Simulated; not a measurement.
**The self-interstitial Si_i (4-fold void) in SiC (F-43m) at charge +2**

Wanted: the geometry of Si_i (4-fold void) at charge +2 in SiC (F-43m), and the states that it brings. We take a cell of 54 host atoms with 1 Si put in.

Main program and level: unnamed code; plane-wave PAW DFT, r2SCAN; relaxation and single points of a defect supercell at fixed charge in a uniform background.

**1. The structure**

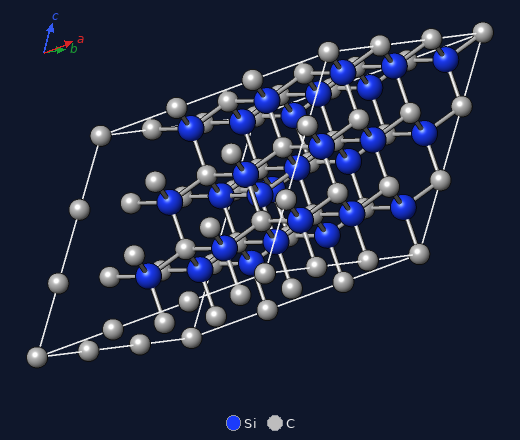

Start, viewed slightly off an axis; silicon blue, carbon light grey. Bonds to atoms that aren't drawn are left out. Some periodic images of atoms are drawn too.

The cell holds 55 atoms: 28 Si and 27 C. Cell: a = 9.242 Å, b = 9.242 Å, c = 9.242 Å, α = 60.0°, β = 60.0°, γ = 60.0°. It derives from SiC (space group F-43m). Nearest the centre at fractional (0.250, 0.917, 0.250): Si55 at 0.00 Å, Si21 at 1.89 Å, Si3 at 1.89 Å, Si19 at 1.89 Å, Si33 at 1.89 Å, C4 at 2.18 Å, C20 at 2.18 Å, C2 at 2.18 Å. The cell carries charge +2.

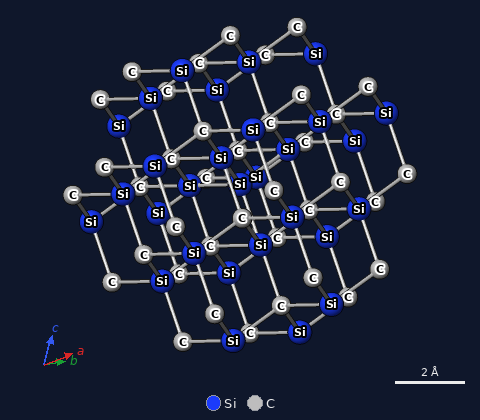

The atoms within 5 Å of the centre.

As a file:

```xyz
55
Lattice="0.0000 6.5349 6.5349 6.5349 0.0000 6.5349 6.5349 6.5349 0.0000" Properties=species:S:1:pos:R:3 pbc="T T T"
Si    0.0000    0.0000    0.0000
C     1.0891    1.0891    1.0891
Si    2.1783    2.1783    0.0000
C     3.2674    3.2674    1.0891
Si    4.3566    4.3566    0.0000
C     5.4457    5.4457    1.0891
Si    2.1783    0.0000    2.1783
C     3.2674    1.0891    3.2674
Si    4.3566    2.1783    2.1783
C     5.4457    3.2674    3.2674
Si    6.5349    4.3566    2.1783
C     7.6240    5.4457    3.2674
Si    4.3566    0.0000    4.3566
C     5.4457    1.0891    5.4457
Si    6.5349    2.1783    4.3566
C     7.6240    3.2674    5.4457
Si    8.7132    4.3566    4.3566
C     9.8023    5.4457    5.4457
Si    0.0000    2.1783    2.1783
C     1.0891    3.2674    3.2674
Si    2.1783    4.3566    2.1783
C     3.2674    5.4457    3.2674
Si    4.3566    6.5349    2.1783
C     5.4457    7.6240    3.2674
Si    2.1783    2.1783    4.3566
C     3.2674    3.2674    5.4457
Si    4.3566    4.3566    4.3566
C     5.4457    5.4457    5.4457
Si    6.5349    6.5349    4.3566
C     7.6240    7.6240    5.4457
Si    4.3566    2.1783    6.5349
C     5.4457    3.2674    7.6240
Si    6.5349    4.3566    6.5349
C     7.6240    5.4457    7.6240
Si    8.7132    6.5349    6.5349
C     9.8023    7.6240    7.6240
Si    0.0000    4.3566    4.3566
C     1.0891    5.4457    5.4457
Si    2.1783    6.5349    4.3566
C     3.2674    7.6240    5.4457
Si    4.3566    8.7132    4.3566
C     5.4457    9.8023    5.4457
Si    2.1783    4.3566    6.5349
C     3.2674    5.4457    7.6240
Si    4.3566    6.5349    6.5349
C     5.4457    7.6240    7.6240
Si    6.5349    8.7132    6.5349
C     7.6240    9.8023    7.6240
Si    4.3566    4.3566    8.7132
C     5.4457    5.4457    9.8023
Si    6.5349    6.5349    8.7132
C     7.6240    7.6240    9.8023
Si    8.7132    8.7132    8.7132
C     9.8023    9.8023    9.8023
Si    7.6240    3.2674    7.6240
```

Screening for the image-charge correction: ε∞ = 7.06, ε0 = 10.43, computed on the host (DFPT, PBEsol, on the r2SCAN cell), and a cell off the functional's own equilibrium shifts the ionic part.

The cell's shortest repeat is 9.2 Å.

**2. Relaxing the atoms, r2SCAN**

Random displacements of about 0.05 Å break the site symmetry at the start, so that the relaxation can reach a distorted minimum if there is one. Forces are taken on a 2×2×2 shifted mesh. The cell holds 2 electrons fewer than the neutral one, with a uniform background that keeps it neutral on the whole.

The input, qp2.relax/input.yaml:

```yaml
crystal:
  lattice:
    - [0.0, 2.17829624, 2.17829624]
    - [2.17829624, 0.0, 2.17829624]
    - [2.17829624, 2.17829624, 0.0]
  atoms:
    - { symbol: Si, position: [0.0, 0.0, 0.0] }
    - { symbol: C, position: [0.25, 0.25, 0.25] }
  supercell: [3, 3, 3]
  defects: [{ interstitial: { symbol: Si, position: [0.25, 0.916667, 0.25] } }]
total_charge: 2
basis:
  ecutwfc: 500
  xc_grid: 2
hamiltonian:
  xc: r2scan
  pseudopotentials: { kind: paw, paw: { folder: soft_1 } }
kpoints:
  mp_grid: { grid: [2, 2, 2], shift: [0.5, 0.5, 0.5] }
scf:
  occupations: { method: fixed }
  max_iter: 100
output:
  forces: true
  charged_corrections: { epsilon: 7.06, static_epsilon: 10.43 }
relax:
  f_tol: 0.02
  max_steps: 80
  random_displacement: { amplitude: 0.05, seed: 4355 }
checkpoint:
  write: "../qp2.relax.run"
  compress: false
  write_wavefunctions: true
  write_every: 100000
```

Command:

```sh
$ dft run input.yaml --threads 4 --pin off --max-ram 7536MiB --backend cpu --events-out ev --progress --plain --runs-dir out
```

Numbers of over 12 decimals in the logs are rounded to 6 here.

Log:

```text
[... repeated set-up lines and file paths are left out, and long positions are rounded to six places ...]
Engine: dft, aarch64-unknown-linux-gnu
Pseudopotentials: kind: paw
Pseudopotential: Si, paw, valence charge 4, recommended cutoff 500 eV (meta_gga), soft_1/Si.paw
Pseudopotential: C, paw, valence charge 4, recommended cutoff 500 eV (meta_gga), soft_1/C.paw
Functional definition: r2SCAN
  parameter k0 = 0.174
  parameter k1 = 0.065
  parameter a1 = 4.9479
  exchange = r2scan_x(k0 = k0, k1 = k1, a1 = a1)
  correlation = r2scan_c
Crystal: 55 atoms, lattice volume = 558.142 Å³
Basis set: ecut = 500 eV, 14163 PW (Γ), exchange–correlation on 144×144×144 points (8 copies of the dense FFT grid, shifted against one another)
Bands: 164, of which v1, the nominal top of the filled ones, is band 109 counted from 1 (108 counted from 0)
Symmetry: 1 space group operations
k-points: 4 of 8 (time reversal used)
Non-local potential: Si, projectors of the file, l = 0: 2, l = 1: 2, l = 2: 1
Non-local potential: C, projectors of the file, l = 0: 2, l = 1: 2, l = 2: 1
PAW form: soft (Blöchl's): semilocal exchange-correlation on the pseudo side does not see the compensation charge
PAW frozen core: Si, regenerated for the run's functional (the file was generated under x = pbe(κ = 0.804, μ = 0.219515), c = pbe(β = 0.066725))
PAW frozen core: C, regenerated for the run's functional (the file was generated under x = pbe(κ = 0.804, μ = 0.219515), c = pbe(β = 0.066725))
PAW one-centre angular grid: Si, 302 points (default); XC on 160 Gauss nodes
PAW one-centre angular grid: C, 302 points (default); XC on 219 of its mesh's 2255 points in the sphere
Initial density: superposition of atomic densities (chi_scale 0.1, normalization cell, long waves kept (reshape's long-wave potential 0.07 eV rms))
Initial wavefunctions: pseudopotential atomic-orbital guess
Functional: x = r2scan, c = r2scan; τ floored in thin density (d = 2e-4 eV/Å³)
SCF iter   1: F=—  HF=-24738.794207 eV  |F-HF|=—  |Δ(HF+E_count)|=         —  Δρ=1.34e-1  dr2=1.25e2  dr2_τ=1.37e1  ethr=3.10e-3  ⟨swp⟩=5.0  Hψ=2306  notcnv=0  defer=211
preconditioner: auto → Resta (q_TF=auto, 2.333 Å⁻¹)  ε∞=3.9  [insulator: Δε(μ)=1.637 eV  Ē_g=13.514 eV  n_scr=112 (ndim 8)  ℏωp=23.2 eV  f_vac=0.000  ε∞_Penn≈3.9]
SCF iter   2: F=—  HF=-24707.258596 eV  |F-HF|=—  |Δ(HF+E_count)|=    3.15e1  Δρ=5.02e-2  dr2=1.40e1  dr2_τ=1.40e0  ethr=3.10e-3  ⟨swp⟩=3.5  Hψ=1436  notcnv=0  defer=207
SCF iter   3: F=—  HF=-24707.634236 eV  |F-HF|=—  |Δ(HF+E_count)|=   3.76e-1  Δρ=1.87e-2  dr2=1.35e0  dr2_τ=5.16e-2  ethr=3.10e-3  ⟨swp⟩=3.0  Hψ=888  notcnv=0  defer=209
SCF iter   4: F=—  HF=-24707.879443 eV  |F-HF|=—  |Δ(HF+E_count)|=   2.45e-1  Δρ=2.76e-3  dr2=6.89e-2  dr2_τ=4.76e-3  ethr=6.20e-4  ⟨swp⟩=3.2  Hψ=1130  notcnv=0  defer=211
SCF iter   5: F=—  HF=-24707.875968 eV  |F-HF|=—  |Δ(HF+E_count)|=   3.48e-3  Δρ=7.59e-4  dr2=2.42e-3  dr2_τ=1.94e-4  ethr=3.16e-5  ⟨swp⟩=4.0  Hψ=804  notcnv=0  defer=212
SCF iter   6: F=—  HF=-24707.876645 eV  |F-HF|=—  |Δ(HF+E_count)|=   6.77e-4  Δρ=2.42e-4  dr2=5.26e-4  dr2_τ=3.91e-5  ethr=1.11e-6  ⟨swp⟩=2.0  Hψ=1100  notcnv=0  defer=212
SCF iter   7: F=—  HF=-24707.876615 eV  |F-HF|=—  |Δ(HF+E_count)|=   3.03e-5  Δρ=6.26e-5  dr2=2.78e-5  dr2_τ=2.13e-6  ethr=2.41e-7  ⟨swp⟩=2.0  Hψ=831  notcnv=0  defer=212
SCF iter   8: F=-24707.876617 eV  HF=-24707.876617 eV  |F-HF|=7.22e-8  |Δ(HF+E_count)|=   2.14e-6  Δρ=1.59e-5  dr2=1.36e-6  dr2_τ=1.16e-7  ethr=4.59e-9  ⟨swp⟩=5.0  Hψ=2155  notcnv=0
SCF 1 converged in 8 iterations: F = -24707.876617 eV  dr2 = 1.36e-6
  greatest PAW one-centre occupation: 0.883 electrons in one spin orbital (limit 2), on the Si atom at site 54 (counted from 0), in its partial waves of l = 0
relax step   1: F+E_penalty+E_count = -24707.87661678 eV  Δ(F+E_penalty+E_count) = +0.000e0 eV  max|allowed force component| = 1.096e1 eV/Å  Δτ_max = 0.0000 Å  (8 SCF iters, dr2 threshold 1.00e-5 eV, accepted)
[... the SCF cycles and remarks between the steps are left out from here to the last step ...]
relax step   2: F+E_penalty+E_count = -24715.47423391 eV  Δ(F+E_penalty+E_count) = -7.598e0 eV  max|allowed force component| = 3.678e0 eV/Å  Δτ_max = 0.1961 Å  (5 SCF iters, dr2 threshold 1.00e-4 eV, accepted)
relax step   3: F+E_penalty+E_count = -24716.95683261 eV  Δ(F+E_penalty+E_count) = -1.483e0 eV  max|allowed force component| = 4.341e-1 eV/Å  Δτ_max = 0.2000 Å  (6 SCF iters, dr2 threshold 1.00e-4 eV, accepted)
relax step   4: F+E_penalty+E_count = -24716.96348778 eV  Δ(F+E_penalty+E_count) = -6.655e-3 eV  max|allowed force component| = 7.017e-1 eV/Å  Δτ_max = 0.1266 Å  (5 SCF iters, dr2 threshold 1.18e-5 eV, accepted)
relax step   5: F+E_penalty+E_count = -24717.00667664 eV  Δ(F+E_penalty+E_count) = -4.319e-2 eV  max|allowed force component| = 3.113e-1 eV/Å  Δτ_max = 0.0462 Å  (4 SCF iters, dr2 threshold 3.08e-5 eV, accepted)
relax step   6: F+E_penalty+E_count = -24716.97664990 eV  Δ(F+E_penalty+E_count) = +3.003e-2 eV  max|allowed force component| = 8.753e-1 eV/Å  Δτ_max = 0.1308 Å  (5 SCF iters, dr2 threshold 1.91e-5 eV, rejected (line search))
relax step   7: F+E_penalty+E_count = -24717.03325141 eV  Δ(F+E_penalty+E_count) = -2.657e-2 eV  max|allowed force component| = 6.659e-2 eV/Å  Δτ_max = 0.0654 Å  (7 SCF iters, accepted)
relax step   8: F+E_penalty+E_count = -24717.03855110 eV  Δ(F+E_penalty+E_count) = -5.300e-3 eV  max|allowed force component| = 1.288e-1 eV/Å  Δτ_max = 0.0775 Å  (7 SCF iters, accepted)
relax step   9: F+E_penalty+E_count = -24717.04171718 eV  Δ(F+E_penalty+E_count) = -3.166e-3 eV  max|allowed force component| = 9.710e-2 eV/Å  Δτ_max = 0.0138 Å  (5 SCF iters, dr2 threshold 1.04e-6 eV, accepted)
relax step  10: F+E_penalty+E_count = -24717.04914723 eV  Δ(F+E_penalty+E_count) = -7.430e-3 eV  max|allowed force component| = 1.065e-1 eV/Å  Δτ_max = 0.0827 Å  (5 SCF iters, dr2 threshold 5.36e-6 eV, accepted)
relax step  11: F+E_penalty+E_count = -24717.08969898 eV  Δ(F+E_penalty+E_count) = -4.055e-2 eV  max|allowed force component| = 6.895e-1 eV/Å  Δτ_max = 0.1555 Å  (5 SCF iters, dr2 threshold 6.45e-6 eV, accepted)
relax step  12: F+E_penalty+E_count = -24717.29110565 eV  Δ(F+E_penalty+E_count) = -2.014e-1 eV  max|allowed force component| = 6.626e-1 eV/Å  Δτ_max = 0.2000 Å  (5 SCF iters, dr2 threshold 1.00e-4 eV, accepted)
relax step  13: F+E_penalty+E_count = -24717.45364272 eV  Δ(F+E_penalty+E_count) = -1.625e-1 eV  max|allowed force component| = 9.660e-1 eV/Å  Δτ_max = 0.1961 Å  (5 SCF iters, dr2 threshold 1.00e-4 eV, accepted)
relax step  14: F+E_penalty+E_count = -24717.66407165 eV  Δ(F+E_penalty+E_count) = -2.104e-1 eV  max|allowed force component| = 4.850e-1 eV/Å  Δτ_max = 0.2000 Å  (5 SCF iters, dr2 threshold 1.00e-4 eV, accepted)
relax step  15: F+E_penalty+E_count = -24717.83738295 eV  Δ(F+E_penalty+E_count) = -1.733e-1 eV  max|allowed force component| = 6.235e-1 eV/Å  Δτ_max = 0.1932 Å  (5 SCF iters, dr2 threshold 5.93e-5 eV, accepted)
relax step  16: F+E_penalty+E_count = -24718.10978736 eV  Δ(F+E_penalty+E_count) = -2.724e-1 eV  max|allowed force component| = 9.753e-1 eV/Å  Δτ_max = 0.1951 Å  (5 SCF iters, dr2 threshold 9.80e-5 eV, accepted)
relax step  17: F+E_penalty+E_count = -24718.49135596 eV  Δ(F+E_penalty+E_count) = -3.816e-1 eV  max|allowed force component| = 1.206e0 eV/Å  Δτ_max = 0.1950 Å  (6 SCF iters, dr2 threshold 1.00e-4 eV, accepted)
relax step  18: F+E_penalty+E_count = -24719.04384662 eV  Δ(F+E_penalty+E_count) = -5.525e-1 eV  max|allowed force component| = 1.086e0 eV/Å  Δτ_max = 0.2000 Å  (6 SCF iters, dr2 threshold 1.00e-4 eV, accepted)
relax step  19: F+E_penalty+E_count = -24719.24899829 eV  Δ(F+E_penalty+E_count) = -2.052e-1 eV  max|allowed force component| = 1.618e0 eV/Å  Δτ_max = 0.1951 Å  (5 SCF iters, dr2 threshold 1.00e-4 eV, accepted)
relax step  20: F+E_penalty+E_count = -24719.40757315 eV  Δ(F+E_penalty+E_count) = -1.586e-1 eV  max|allowed force component| = 1.760e-1 eV/Å  Δτ_max = 0.0626 Å  (4 SCF iters, dr2 threshold 1.00e-4 eV, accepted)
relax step  21: F+E_penalty+E_count = -24719.39488887 eV  Δ(F+E_penalty+E_count) = +1.268e-2 eV  max|allowed force component| = 3.502e-1 eV/Å  Δτ_max = 0.0220 Å  (5 SCF iters, dr2 threshold 1.94e-6 eV, rejected (line search))
SCF iter   1: F=—  HF=-24719.412338 eV  |F-HF|=—  |Δ(HF+E_count)|=         —  Δρ=9.37e-4  dr2=5.49e-3  dr2_τ=5.17e-3  ethr=2.33e-5  ⟨swp⟩=6.0  Hψ=1482  notcnv=0  defer=212
SCF iter   2: F=—  HF=-24719.412154 eV  |F-HF|=—  |Δ(HF+E_count)|=   1.84e-4  Δρ=5.30e-4  dr2=1.42e-3  dr2_τ=1.03e-5  ethr=2.52e-6  ⟨swp⟩=2.0  Hψ=942  notcnv=0  defer=212
SCF iter   3: F=—  HF=-24719.411988 eV  |F-HF|=—  |Δ(HF+E_count)|=   1.66e-4  Δρ=8.36e-5  dr2=3.08e-5  dr2_τ=2.22e-6  ethr=6.49e-7  ⟨swp⟩=2.0  Hψ=896  notcnv=0  defer=212
SCF iter   4: F=—  HF=-24719.411775 eV  |F-HF|=—  |Δ(HF+E_count)|=   2.13e-4  Δρ=2.31e-5  dr2=2.42e-6  dr2_τ=1.13e-7  ethr=1.41e-8  ⟨swp⟩=2.0  Hψ=788  notcnv=0  defer=211
SCF iter   5: F=—  HF=-24719.411776 eV  |F-HF|=—  |Δ(HF+E_count)|=   1.06e-6  Δρ=4.99e-6  dr2=1.72e-7  dr2_τ=2.30e-8  ethr=1.11e-9  ⟨swp⟩=2.0  Hψ=896  notcnv=0  defer=211
SCF iter   6: F=-24719.411776 eV  HF=-24719.411776 eV  |F-HF|=2.68e-9  |Δ(HF+E_count)|=   6.42e-9  Δρ=1.49e-6  dr2=1.10e-8  dr2_τ=8.54e-10  ethr=4.59e-11  ⟨swp⟩=4.2  Hψ=1961  notcnv=0
SCF 22 converged in 6 iterations: F = -24719.411776 eV  dr2 = 1.10e-8
relax step  22: F+E_penalty+E_count = -24719.41177631 eV  Δ(F+E_penalty+E_count) = -4.203e-3 eV  max|allowed force component| = 1.812e-2 eV/Å  Δτ_max = 0.0079 Å  (6 SCF iters, accepted)
NSCF: frozen V_eff on 4 k-points
the band table was solved once a step of the walk had ended and its energy, with any forces and stress, was formed, with the checks that follow a solve (3851 applications of the Hamiltonian). They found nothing against the state; [...]
iter 1 solved again at ethr=5.02e-12 eV; its pass at ethr=3.10e-3 eV (dr2=1.09e-8 eV) is discarded
SCF iter   1: F=—  HF=-24719.411776 eV  |F-HF|=—  |Δ(HF+E_count)|=         —  Δρ=1.49e-6  dr2=1.10e-8  dr2_τ=8.52e-10  ethr=5.02e-12  ⟨swp⟩=1.0  Hψ=1828  notcnv=0
SCF iter   2: F=-24719.411776 eV  HF=-24719.411776 eV  |F-HF|=2.03e-9  |Δ(HF+E_count)|=   2.68e-9  Δρ=8.61e-7  dr2=3.35e-9  dr2_τ=9.15e-11  ethr=5.02e-12  ⟨swp⟩=3.0  Hψ=1487  notcnv=0
SCF 23 converged in 2 iterations: F = -24719.411776 eV  dr2 = 3.35e-9
NSCF: frozen V_eff on 4 k-points
the band table was solved once a step of the walk had ended and its energy, with any forces and stress, was formed, with the checks that follow a solve (2498 applications of the Hamiltonian). They found nothing against the state; [...]
SCF converged after 2 iterations
Free energy (F): -24719.411776 eV
Harris-Foulkes:  -24719.411776 eV  (|F-HF|=2.03e-9)
Internal energy: -24719.411776 eV  (E = F + TS)
E sigma→0 (E₀):  -24719.411776 eV
Fermi energy:    12.011813 eV
--- Per-component energies (eV) ---
  E_band       = 735.082538
  E_kinetic    = 3645.241282
  E_local      = -2548.096462  (includes V_loc(G=0)·N_el)
  E_nonlocal   = 1203.407600
  E_hartree    = 876.826063
  E_xc         = -2778.653881
  E_vxc        = -3214.978759  (∫ρ·V_xc dr)
  E_paw        = -17255.067208  (= ΣΔE_a)
  E_vpaw       = -253.839651  (= ΣTr[D̂ρ^β])
  E_aug_tail   = 0.000408  (compensation charges beyond the density's cutoff)
  E_vtau       = 149.695872  (kinetic-family band-sum trace: ∫τ·v_τ [+ j·A + Jᵃ·Aᵃ] dr)
  E_ewald      = -7860.260556
  E_core_change = -2.809022  (= ΣΔE_core)
  E_smearing   = -0.000000  (= −TS)
  E_closure    = 0.000000  (closes the sum)
  E_deformation_potential = 37.057243  (in the stress; not in F)
  Σ components = -24719.411776   (vs F -24719.411776, Δ=0.00e0)
--- Forces (eV/Å), atoms counted from 1 ---
  atom   1  Si    -0.00578339    -0.01243203    -0.00300169
  atom   2  C      0.01805307    -0.00598856     0.00934486
  atom   3  Si     0.00886665     0.00425371     0.00348754
  atom   4  C     -0.00176093     0.00245090     0.00084471
  [... 11 atoms left out ...]
  atom  16  C      0.01282454     0.01111356    -0.00436512
  [... 2 atoms left out ...]
  atom  19  Si    -0.00522191     0.00660859    -0.00466708
  atom  20  C     -0.00114441     0.00195826     0.00181072
  atom  21  Si     0.00944289     0.00156670    -0.00105029
  [... 11 atoms left out ...]
  atom  33  Si    -0.00188300    -0.00322320     0.00443355
  atom  34  C     -0.00209530    -0.00204120     0.00081793
  [... 20 atoms left out ...]
  atom  55  Si    -0.00433634     0.01468713    -0.00111960
  max |Σ_I F_I| component: 7.63e-3 eV/Å
--- Charged-cell corrections in eV (Makov–Payne, q = +2.000 e, ε = 10.430) ---
  F (periodic)     = -24719.411776  (uncorrected; the corrections below are reported, never added to it)
  E_corr1          = +0.968625  (monopole, q²α_M/2εL)
  F Makov-Payne    = -24718.443152  (F + E_corr1; no measured alignment; for a localised charge, not one spread in a band: unchecked)
  no potential alignment in this run, which stands beside a crystal: run the host's input off dft write-host-input, and read the two finished runs by dft place-levels (neither reads a slab, a wire or a sheet, whose cell leaves a vacuum)
--- Band table (eV) ---
  k-point 0: bands = ["-7.4292", "-5.9140", "-5.1584", "-4.9504", [... 156 left out ...] "18.4397", "18.4399", "18.5882", "18.6266"]
  k-point 1: bands = ["-7.3661", "-5.9095", "-5.5267", "-5.1777", [... 156 left out ...] "18.2209", "18.2575", "18.3153", "18.3798"]
  [... further k-points left out ...]
--- Relaxed structure (22 steps of the walk, 20 accepted, 0 SCFs on fresh bases) ---
  F+E_penalty+E_count = -24719.41177631 eV   max|allowed force component| = 1.812e-2 eV/Å
  atoms:
    - { symbol: Si, position: [-0.014053, 0.017920, -0.013108] }
    - { symbol: C, position: [0.086463, 0.078387, 0.087300] }
    - { symbol: Si, position: [-0.013138, 0.015011, 0.349345] }
    - { symbol: C, position: [0.085268, 0.085817, 0.420139] }
    [... 11 atoms left out ...]
    - { symbol: C, position: [0.086439, 0.753013, 0.412683] }
    [... 2 atoms left out ...]
    - { symbol: Si, position: [0.348415, 0.015077, -0.012200] }
    - { symbol: C, position: [0.419236, 0.085806, 0.086199] }
    - { symbol: Si, position: [0.334672, 0.001195, 0.335537] }
    [... 11 atoms left out ...]
    - { symbol: Si, position: [0.348408, 0.653472, 0.349393] }
    - { symbol: C, position: [0.419264, 0.751842, 0.420156] }
    [... 20 atoms left out ...]
    - { symbol: Si, position: [0.167788, 0.834447, 0.168670] }
```

The job ended after 5.6 min (4 threads of Arm Neoverse V2, shared host; peak memory 2.7 GiB).

[end of part 1 of 2]

[Logs are printed without paths, hosts, clocks, repeated set-up lines and the standing remarks that a program may print on its own settings, such as how far it seeks lower states.]

[Hosts, paths, dates, database ids (printed as entryN), source tags and the programs' standing remarks are cut or masked in the printed files.]

[A defect's name tells the site on which it was built; relaxed atoms can leave that site.]

[For some hosts the program warned that the k-mesh of the response run may be too coarse for force constants and the static dielectric constant; such warnings are not shown here.]
